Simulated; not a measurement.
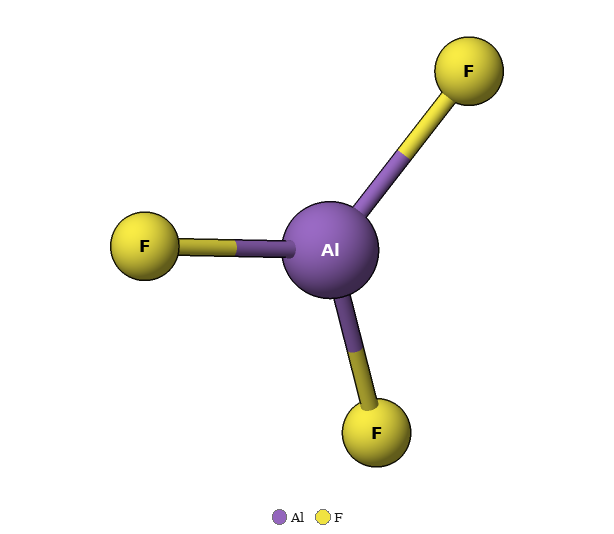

Harmonic vibrations computed with RKS PBE0-D4/def2-TZVP at a stationary point of the same level.

Q: Minimum or transition state?

A: A minimum: no imaginary frequency, and the lowest mode lies at 245 cm⁻¹.

Q: How many vibrational modes are there, and where do they lie?

A: 6 modes: 245, 246, 296, 697, 963, 963 cm⁻¹.

The PBE0-D4/def2-TZVP vibrational analysis behind this (4 atoms in its input) took 8.5 s of wall time on 4 threads of Intel Xeon 6975P-C. The host was shared, so the time is rough. The program was a development build.
